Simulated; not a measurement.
# Alloy of AlN and ScN (15 of 48 Al sites exchanged), 96 atoms with displaced atoms, biaxial strain -1.0 %, part 2 of 2

unnamed code, PAW. The steps go on from the part before.

## Step 3: Single point with HSE06

in.yaml

```yaml
crystal:
  lattice:
    - [9.797149, 0.000000, 0.000000]
    - [0.000000, 11.312773, 0.000000]
    - [0.000000, 0.000000, 9.627664]
  atoms:
    - { symbol: Al, position: [0.186801, 0.077827, 0.220196] }
    - { symbol: Al, position: [0.011958, 0.333333, 0.240233] }
    - { symbol: Al, position: [0.992676, 0.332527, 0.738712] }
    - { symbol: Al, position: [0.496705, 0.082138, 0.243860] }
    - { symbol: Al, position: [0.347818, 0.330495, 0.237199] }
    - { symbol: Al, position: [0.338315, 0.327890, 0.745595] }
    - { symbol: Al, position: [0.001713, 0.837746, 0.233705] }
    - { symbol: Al, position: [0.005868, 0.844304, 0.735826] }
    - { symbol: Al, position: [0.848058, 0.056828, 0.229112] }
    - { symbol: Al, position: [0.657133, 0.331663, 0.727732] }
    - { symbol: Al, position: [0.498673, 0.587141, 0.742747] }
    - { symbol: Al, position: [0.323645, 0.853098, 0.227572] }
    - { symbol: Al, position: [0.832709, 0.576384, 0.227197] }
    - { symbol: Al, position: [0.831993, 0.586810, 0.738777] }
    - { symbol: Al, position: [0.673861, 0.845205, 0.227652] }
    - { symbol: Al, position: [0.672738, 0.831993, 0.738782] }
    - { symbol: Al, position: [0.990337, 0.160176, 0.499551] }
    - { symbol: Al, position: [0.999227, 0.171227, 0.981707] }
    - { symbol: Al, position: [0.319997, 0.180226, 0.482925] }
    - { symbol: Al, position: [0.003380, 0.657555, 0.485561] }
    - { symbol: Al, position: [0.008002, 0.662868, 0.005761] }
    - { symbol: Al, position: [0.674413, 0.148096, 0.482206] }
    - { symbol: Al, position: [0.671323, 0.173433, 0.974719] }
    - { symbol: Al, position: [0.509815, 0.421071, 0.486755] }
    - { symbol: Al, position: [0.502152, 0.416708, 0.991295] }
    - { symbol: Al, position: [0.339627, 0.672393, 0.494338] }
    - { symbol: Al, position: [0.351652, 0.658413, 0.989270] }
    - { symbol: Al, position: [0.174703, 0.925864, 0.488112] }
    - { symbol: Al, position: [0.836233, 0.421128, 0.995354] }
    - { symbol: Al, position: [0.665324, 0.664176, 0.985096] }
    - { symbol: Al, position: [0.489705, 0.923468, 0.985102] }
    - { symbol: Al, position: [0.836967, 0.924140, 0.491380] }
    - { symbol: Al, position: [0.835096, 0.918875, 0.998804] }
    - { symbol: Sc, position: [0.175545, 0.072291, 0.743317] }
    - { symbol: Sc, position: [0.502482, 0.084520, 0.741697] }
    - { symbol: Sc, position: [0.169368, 0.574746, 0.251165] }
    - { symbol: Sc, position: [0.158140, 0.600927, 0.724906] }
    - { symbol: Sc, position: [0.842913, 0.079295, 0.729294] }
    - { symbol: Sc, position: [0.670508, 0.330888, 0.231949] }
    - { symbol: Sc, position: [0.503188, 0.577164, 0.238826] }
    - { symbol: Sc, position: [0.354275, 0.836518, 0.734371] }
    - { symbol: Sc, position: [0.325650, 0.176108, 0.988836] }
    - { symbol: Sc, position: [0.164483, 0.410920, 0.483311] }
    - { symbol: Sc, position: [0.169875, 0.413006, 0.986253] }
    - { symbol: Sc, position: [0.157464, 0.916147, 0.985575] }
    - { symbol: Sc, position: [0.832566, 0.418973, 0.487009] }
    - { symbol: Sc, position: [0.663143, 0.671489, 0.506316] }
    - { symbol: Sc, position: [0.504766, 0.925372, 0.499708] }
    - { symbol: N, position: [0.984738, 0.167999, 0.197132] }
    - { symbol: N, position: [0.991829, 0.168322, 0.706308] }
    - { symbol: N, position: [0.342181, 0.163130, 0.203014] }
    - { symbol: N, position: [0.329436, 0.169350, 0.699505] }
    - { symbol: N, position: [0.172368, 0.417555, 0.195488] }
    - { symbol: N, position: [0.169829, 0.416809, 0.697496] }
    - { symbol: N, position: [0.993190, 0.658564, 0.183978] }
    - { symbol: N, position: [0.011846, 0.660584, 0.692894] }
    - { symbol: N, position: [0.673352, 0.164693, 0.196832] }
    - { symbol: N, position: [0.683546, 0.181723, 0.688453] }
    - { symbol: N, position: [0.490471, 0.401238, 0.200819] }
    - { symbol: N, position: [0.494530, 0.418882, 0.711615] }
    - { symbol: N, position: [0.331933, 0.663627, 0.206363] }
    - { symbol: N, position: [0.336595, 0.667181, 0.696966] }
    - { symbol: N, position: [0.161471, 0.914881, 0.199427] }
    - { symbol: N, position: [0.159764, 0.914447, 0.712878] }
    - { symbol: N, position: [0.822054, 0.426664, 0.186530] }
    - { symbol: N, position: [0.837193, 0.423344, 0.705683] }
    - { symbol: N, position: [0.652478, 0.674321, 0.208848] }
    - { symbol: N, position: [0.677890, 0.668614, 0.690560] }
    - { symbol: N, position: [0.502780, 0.928286, 0.194964] }
    - { symbol: N, position: [0.500452, 0.919442, 0.698649] }
    - { symbol: N, position: [0.848494, 0.911240, 0.185735] }
    - { symbol: N, position: [0.844676, 0.909073, 0.703265] }
    - { symbol: N, position: [0.157963, 0.096850, 0.450151] }
    - { symbol: N, position: [0.170212, 0.094153, 0.948916] }
    - { symbol: N, position: [0.000706, 0.332222, 0.453232] }
    - { symbol: N, position: [0.985707, 0.326463, 0.945576] }
    - { symbol: N, position: [0.490535, 0.086191, 0.448344] }
    - { symbol: N, position: [0.502127, 0.076443, 0.941953] }
    - { symbol: N, position: [0.331089, 0.331552, 0.462675] }
    - { symbol: N, position: [0.326528, 0.330209, 0.939469] }
    - { symbol: N, position: [0.162545, 0.589111, 0.439052] }
    - { symbol: N, position: [0.168729, 0.573681, 0.942653] }
    - { symbol: N, position: [0.006951, 0.829888, 0.456198] }
    - { symbol: N, position: [0.015785, 0.824910, 0.951385] }
    - { symbol: N, position: [0.830703, 0.081026, 0.455419] }
    - { symbol: N, position: [0.842478, 0.072699, 0.947273] }
    - { symbol: N, position: [0.672713, 0.332483, 0.455776] }
    - { symbol: N, position: [0.656188, 0.315903, 0.954008] }
    - { symbol: N, position: [0.494652, 0.590095, 0.452519] }
    - { symbol: N, position: [0.490792, 0.590878, 0.956863] }
    - { symbol: N, position: [0.338827, 0.841604, 0.454864] }
    - { symbol: N, position: [0.327261, 0.834519, 0.949674] }
    - { symbol: N, position: [0.822562, 0.587213, 0.457343] }
    - { symbol: N, position: [0.824405, 0.598662, 0.928826] }
    - { symbol: N, position: [0.666660, 0.825265, 0.438340] }
    - { symbol: N, position: [0.657589, 0.825494, 0.936505] }
  symmetry: { detect: false }
kpoints:
  mp_grid: { grid: [1, 1, 1], shift: [0.25, 0.25, 0.25] }
hamiltonian:
  xc: hse06
scf:
  occupations: { method: fermi_dirac, width: 0.01 }
output:
  forces: true
  eigenvalues: true
  populations: true
  eigenstates: { kpoints: [[0.25, 0.25, 0.25]], e_range: [-6.0, 6.0], localisation: true }
```

Command:

```bash
$ dft run in.yaml --threads 2 --pin off --max-ram 30400MiB --runs-dir r --events-out ev --progress --plain --backend cuda --devices 0, --max-vram 18GiB
```

What it wrote:

```text
Pseudopotentials: kind: paw
Functional definition: HSE06
  parameter a = 0.25
  parameter omega = 0.11/bohr
  exchange = pbe_x - a*pbe_x_sr(omega) + a*exact_x_sr(omega)
  correlation = pbe_c
Crystal: 96 atoms, lattice volume = 1067.062 Å³
Basis set: ecut = 420 eV, 20821 PW (Γ), exchange–correlation on 144×160×144 points (8 copies of the dense FFT grid, shifted against one another)
Bands: 348, of which v1, the nominal top of the filled ones, is band 252 counted from 1 (251 counted from 0)
Symmetry: 1 space group operations
k-points: 1
Non-local potential: Al, projectors of the file, l = 0: 2, l = 1: 2, l = 2: 1
Non-local potential: Sc, projectors of the file, l = 0: 3, l = 1: 2, l = 2: 3, l = 3: 1
Non-local potential: N, projectors of the file, l = 0: 2, l = 1: 2, l = 2: 1
PAW form: soft (Blöchl's): semilocal exchange-correlation on the pseudo side does not see the compensation charge
PAW frozen core: Al, regenerated for the run's functional, and the local potential with it (the file was generated under x = pbe(κ = 0.804, μ = 0.2195149727645171), c = pbe(β = 0.06672455060314922))
PAW frozen core: Sc, regenerated for the run's functional, and the local potential with it (the file was generated under x = pbe(κ = 0.804, μ = 0.2195149727645171), c = pbe(β = 0.06672455060314922))
PAW frozen core: N, regenerated for the run's functional, and the local potential with it (the file was generated under x = pbe(κ = 0.804, μ = 0.2195149727645171), c = pbe(β = 0.06672455060314922))
PAW one-centre angular grid: Al, 110 points (default); XC on 64 Gauss nodes
PAW one-centre angular grid: Sc, 590 points (default); XC on 64 Gauss nodes
PAW one-centre angular grid: N, 110 points (default); XC on 64 Gauss nodes
Initial density: superposition of atomic densities (neutral atoms: chi_scale 0, normalization atom), corrected by the library's trained network
Initial wavefunctions: pseudopotential atomic-orbital guess
Functional: x = pbe(κ = 0.804, μ = 0.2195149727645171), c = pbe(β = 0.06672455060314922), warm-up for x = pbe(κ = 0.804, μ = 0.2195149727645171) + 0.25 (exact − pbe) at short range (hse, ω = 0.20786987370883472 Å⁻¹), c = pbe(β = 0.06672455060314922); HSE06 as pw.x's `hse` composes it (authors' and Libxc's form: `xc: wpbeh`)
SCF iter   1: F=—  HF=-68306.798837 eV  |F-HF|=—  |Δ(HF+E_count)|=         —  Δρ=3.91e-3  dr2=2.11e-1  ethr=1.77e-3  ⟨swp⟩=8.0  Hψ=1712  notcnv=0
preconditioner: auto → none  [insulator: Δε(μ)=3.154 eV  Ē_g=11.005 eV  σ=0.010 eV  W_gap=1.00  n_scr=268 (ndim 8)  ℏωp=22.3 eV  f_vac=0.000  D(μ)=0.00/eV (n_scr^D=0)]
iter 2 solved again at ethr=4.01e-6 eV; its pass at ethr=4.18e-5 eV (dr2=2.02e-2 eV) is discarded
SCF iter   2: F=—  HF=-68306.814995 eV  |F-HF|=—  |Δ(HF+E_count)|=   1.62e-2  Δρ=1.57e-3  dr2=2.00e-2  ethr=4.01e-6  ⟨swp⟩=6.0  Hψ=2122  notcnv=0  defer=49
SCF iter   3: F=—  HF=-68306.816668 eV  |F-HF|=—  |Δ(HF+E_count)|=   1.67e-3  Δρ=5.78e-4  dr2=2.92e-3  ethr=3.97e-6  ⟨swp⟩=8.0  Hψ=1064  notcnv=0  defer=11
SCF iter   4: F=-68306.817356 eV  HF=-68306.817327 eV  |F-HF|=2.90e-5  |Δ(HF+E_count)|=   6.59e-4  Δρ=1.62e-4  dr2=1.94e-4  ethr=5.79e-7  ⟨swp⟩=8.0  Hψ=1037  notcnv=0  defer=11
SCF 1 stopped early in 4 iterations: F = -68306.817356 eV  dr2 = 1.94e-4
Initial density: handed on by an earlier stage of this run
Initial wavefunctions: those handed on with the density
Functional: x = pbe(κ = 0.804, μ = 0.2195149727645171) + 0.25 (exact − pbe) at short range (hse, ω = 0.20786987370883472 Å⁻¹), c = pbe(β = 0.06672455060314922); HSE06 as pw.x's `hse` composes it (authors' and Libxc's form: `xc: wpbeh`)
Exchange kernel: α = 0.2500, screened, ω = 0.2079 Å⁻¹, Wigner–Seitz truncation, v(0) = 912.7679 eV·Å³, q-mesh 1×1×1, nearest image of the exchange supercell L = 9.63 Å, pair-density grid 48×60×48, without the augmentation charges, whose exchange is taken in its separable form (sized by the pseudopotential files, 72×80×72 at the most)
Frozen-core exchange: fock
SCF iter   1: F=—  HF=-68324.997765 eV  |F-HF|=—  |Δ(HF+E_count)|=         —  Δρ=9.96e-3  dr2=1.55e0  ethr=3.85e-7  ⟨swp⟩=15.0  Hψ=2442  notcnv=0
preconditioner: auto → none  [insulator: Δε(μ)=4.434 eV  Ē_g=13.120 eV  σ=0.010 eV  W_gap=1.00  n_scr=268 (ndim 8)  ℏωp=22.3 eV  f_vac=0.000  D(μ)=0.00/eV (n_scr^D=0)]
SCF iter   2: F=—  HF=-68324.612290 eV  |F-HF|=—  |Δ(HF+E_count)|=   3.85e-1  Δρ=6.00e-3  dr2=5.68e-1  ethr=3.85e-7  ⟨swp⟩=12.0  Hψ=1950  notcnv=0  defer=1
SCF iter   3: F=—  HF=-68324.499465 eV  |F-HF|=—  |Δ(HF+E_count)|=   1.13e-1  Δρ=2.25e-3  dr2=6.88e-2  ethr=3.85e-7  ⟨swp⟩=8.0  Hψ=1704  notcnv=0
SCF iter   4: F=—  HF=-68324.758630 eV  |F-HF|=—  |Δ(HF+E_count)|=   2.59e-1  Δρ=1.76e-3  dr2=4.05e-2  ethr=3.85e-7  ⟨swp⟩=8.0  Hψ=1683  notcnv=0
SCF iter   5: F=—  HF=-68324.746135 eV  |F-HF|=—  |Δ(HF+E_count)|=   1.25e-2  Δρ=4.31e-4  dr2=3.01e-3  ethr=3.85e-7  ⟨swp⟩=6.0  Hψ=1393  notcnv=0
SCF iter   6: F=—  HF=-68324.745634 eV  |F-HF|=—  |Δ(HF+E_count)|=   5.01e-4  Δρ=1.71e-4  dr2=6.42e-4  ethr=3.85e-7  ⟨swp⟩=5.0  Hψ=830  notcnv=0
SCF iter   7: F=—  HF=-68324.749785 eV  |F-HF|=—  |Δ(HF+E_count)|=   4.15e-3  Δρ=2.21e-4  dr2=6.82e-4  ethr=5.08e-8  ⟨swp⟩=7.0  Hψ=1347  notcnv=0
SCF iter   8: F=-68324.749581 eV  HF=-68324.749612 eV  |F-HF|=3.02e-5  |Δ(HF+E_count)|=   1.73e-4  Δρ=4.87e-5  dr2=4.23e-5  ethr=5.08e-8  ⟨swp⟩=3.0  Hψ=761  notcnv=0
SCF 2 stopped early in 8 iterations: F = -68324.749581 eV  dr2 = 4.23e-5
  Residual-converged pass: ⟨swp⟩=4.0  Hψ=974  notcnv=0  max |occ|·‖R‖ = 4.9e-6 eV (tolerance 6.7e-6 eV)  dr2=4.29e-5  dr2_onsite=2.71e-6  max |Δocc| = 0.0e0
hybrid outer 1: dexx = +2.935e-1 eV, tail = 2.97e-4 eV
SCF iter   1: F=—  HF=-68324.749259 eV  |F-HF|=—  |Δ(HF+E_count)|=         —  Δρ=5.46e-5  dr2=1.87e-5  ethr=2.94e-7  ⟨swp⟩=16.0  Hψ=1096  notcnv=0
preconditioner: auto → none  [insulator: Δε(μ)=4.302 eV  Ē_g=12.987 eV  σ=0.010 eV  W_gap=1.00  n_scr=268 (ndim 8)  ℏωp=22.3 eV  f_vac=0.000  D(μ)=0.00/eV (n_scr^D=0)]
SCF iter   2: F=—  HF=-68324.749257 eV  |F-HF|=—  |Δ(HF+E_count)|=   2.35e-6  Δρ=2.39e-5  dr2=3.67e-6  ethr=3.32e-9  ⟨swp⟩=3.0  Hψ=816  notcnv=0
SCF iter   3: F=—  HF=-68324.749266 eV  |F-HF|=—  |Δ(HF+E_count)|=   9.02e-6  Δρ=1.44e-5  dr2=3.19e-6  ethr=5.39e-10  ⟨swp⟩=8.0  Hψ=1162  notcnv=0  defer=8
SCF iter   4: F=—  HF=-68324.749265 eV  |F-HF|=—  |Δ(HF+E_count)|=   6.11e-7  Δρ=5.37e-6  dr2=7.52e-7  ethr=5.39e-10  ⟨swp⟩=5.0  Hψ=754  notcnv=0
SCF iter   5: F=-68324.749265 eV  HF=-68324.749265 eV  |F-HF|=2.40e-8  |Δ(HF+E_count)|=   1.70e-7  Δρ=1.61e-6  dr2=4.77e-8  ethr=1.39e-10  ⟨swp⟩=4.0  Hψ=708  notcnv=0
SCF 3 converged in 5 iterations: F = -68324.749265 eV  dr2 = 4.77e-8
  Residual-converged pass: ⟨swp⟩=2.0  Hψ=600  notcnv=0  max |occ|·‖R‖ = 6.4e-6 eV (tolerance 6.7e-6 eV)  dr2=4.59e-8  dr2_onsite=2.61e-9  max |Δocc| = 0.0e0
[... from here the SCF cycle lines were not kept, up to the last twenty ...]
hybrid outer 2: dexx = +1.098e-5 eV, tail = 1.30e-7 eV, Δε = 4.55e-3 eV (about 1.05e-4 eV left of the loop's levels), ΔF = 7.21e-3 eV/Å (tail 1.12e-3)
NSCF: frozen V_eff on 1 k-points
hybrid SCF converged: 2 outer / 13 inner (+4 warm-up), last move |dexx| = 1.10e-5 eV, tail = 1.30e-7 eV
Stability not checked: this state was not tested for a lower state beside it, because the functional holds exact exchange (a hybrid, or Hartree-Fock), whose exchange loop this test does not read (fock_operator; see scf.lower_state_search)
Free energy (F): -68324.749266 eV
Harris-Foulkes:  -68324.749266 eV  (|F-HF|=2.40e-8)
Internal energy: -68324.749266 eV  (E = F + TS)
E sigma→0 (E₀):  -68324.749266 eV
Fermi energy:    10.152295 eV
--- Per-component energies (eV) ---
  E_band       = -2229.388421
  E_kinetic    = 11330.029104
  E_local      = -27708.747864  (includes V_loc(G=0)·N_el)
  E_nonlocal   = 3679.377691
  E_hartree    = 10418.368625
  E_xc         = -4756.511451
  E_vxc        = -5389.179872  (∫ρ·V_xc dr)
  E_exx        = -1310.964977  (= α·E_x^exact, valence–valence)
  E_paw        = -35712.434703  (= ΣΔE_a)
  E_vpaw       = -2355.682470  (= ΣTr[D̂ρ^β])
  E_aug_tail   = 0.004788  (compensation charges beyond the density's cutoff)
  E_ewald      = -24258.888608
  E_core_change = -4.981864  (= ΣΔE_core)
  E_smearing   = -0.000000  (= −TS)
  E_closure    = -0.000007  (closes the sum)
  Σ components = -68324.749266   (vs F -68324.749266, Δ=-1.46e-11)
--- Forces (eV/Å), atoms counted from 1 ---
  atom   1  Al    -3.74282956     1.56584259     2.05230332
  atom   2  Al    -1.38804216    -1.45663570     0.60735312
[... 6 atoms left out ...]
  atom   9  Al    -1.53039461     7.42989654     1.05058646
[... 17 atoms left out ...]
  atom  27  Al    -9.07842688     4.50700064     2.63352444
[... 9 atoms left out ...]
  atom  37  Sc     9.70601047    -8.30480461     3.80725329
[... 3 atoms left out ...]
  atom  41  Sc    -7.37129481    -3.40009544     1.87068685
[... 14 atoms left out ...]
  atom  56  N    -13.59879426     7.08506876    -3.18854689
[... 27 atoms left out ...]
  atom  84  N     -6.99051794    -2.77097460    -1.38265209
[... 3 atoms left out ...]
  atom  88  N      0.04131177     7.80038711    -1.23856475
[... 1 atom left out ...]
  atom  90  N      7.47607839    -5.09206599    -2.46381808
[... 6 atoms left out ...]
  max |Σ_I F_I| component: 1.29e-3 eV/Å
--- Band table (eV) ---
  k-point 0: bands = [... 240 lower levels ..., "7.1431", "7.1939", "7.2402", "7.2902", "7.3326", "7.3547", "7.4310", "7.4804", "7.5552", "7.5989", "7.7325", "8.0014", "12.3031", "12.5348", "12.5903", "12.7202", "12.7737", "12.8620", "12.9195", "12.9761", "13.0213", "13.2012", "13.2171", "13.3145", ... 84 higher levels ...]
--- Löwdin populations: 96 sites ---
  site symbol       q [e]
     0     Al      1.9578
     1     Al      1.9853
[... 94 atoms left out ...]
  spilling = 0.006594 (of n_electrons = 504.000000)
```

Wall time 2.3 min (1 × NVIDIA H100 80GB HBM3 with 2 threads of AMD EPYC 7R13, shared host); peak host memory 3.2 GiB.

Top filled level 8.001 eV, lowest empty level 12.303 eV: 4.30 eV apart at the single k point (¼, ¼, ¼).

The states next to the gap (eigenstates.tsv), from the top filled level:

| level (eV) | spin | filling | atoms sharing it | main element | its share | largest atom |
| --- | --- | --- | --- | --- | --- | --- |
| -0.45 | both | 2.00 | 23.3 | N | 0.83 | N54 (0.12) |
| -0.40 | both | 2.00 | 18.9 | N | 0.82 | N54 (0.18) |
| -0.27 | both | 2.00 | 15.8 | N | 0.81 | N56 (0.19) |
| 0.00 | both | 2.00 | 5.6 | N | 0.82 | N54 (0.38) |
| 4.30 | both | 0.00 | 28.1 | N | 0.41 | – |
| 4.53 | both | 0.00 | 54.6 | N | 0.42 | – |
| 4.59 | both | 0.00 | 34.6 | Sc | 0.40 | – |
| 4.72 | both | 0.00 | 46.9 | Sc | 0.38 | – |

Forces on the displaced atoms, rms: Al 4.19, Sc 5.79, N 5.15 eV/Å; the largest is 15.66 eV/Å.

Against PBEsol, the force components have a slope of 1.050 and differ by 0.169 eV/Å rms.

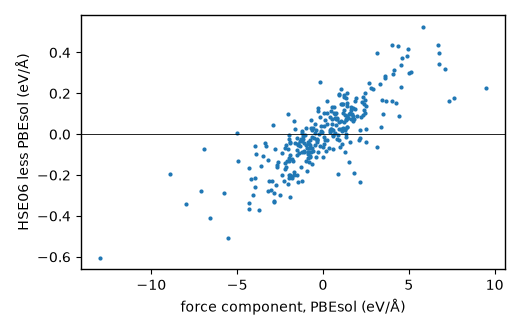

Change of each force component from PBEsol to HSE06.

## Step 4: Outcome

What follows sums up all 2 parts.

| level | time | top filled to lowest empty (eV) | pressure (GPa) | force change (eV/Å rms) |
| --- | --- | --- | --- | --- |
| PBEsol | 54 s (GPU) | 3.04 | 13.35 | 0 |
| HSE06 | 2.3 min (GPU) | 4.30 | - | 0.169 |

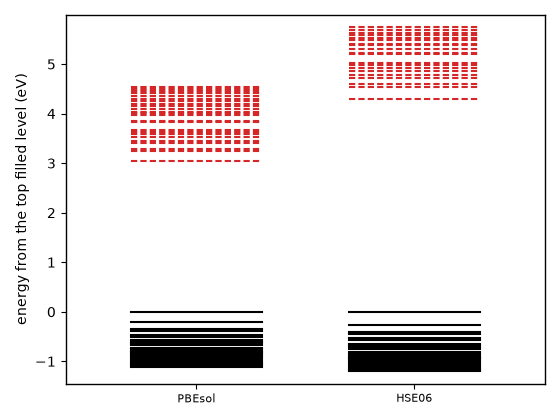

Levels near the gap by PBEsol, HSE06: filled black, empty red and dashed.

**What this shows.** At the same k points, PBEsol gives a spacing 1.26 eV smaller than the 4.30 eV of HSE06. The price of HSE06 is about 2.6 times the time of PBEsol here. HSE06 forces are 5 % stiffer than those of PBEsol by the slope, and differ by 0.17 eV/Å rms. With one k point the spacing samples only the states that fold onto it, so it can exceed the gap over the zone.
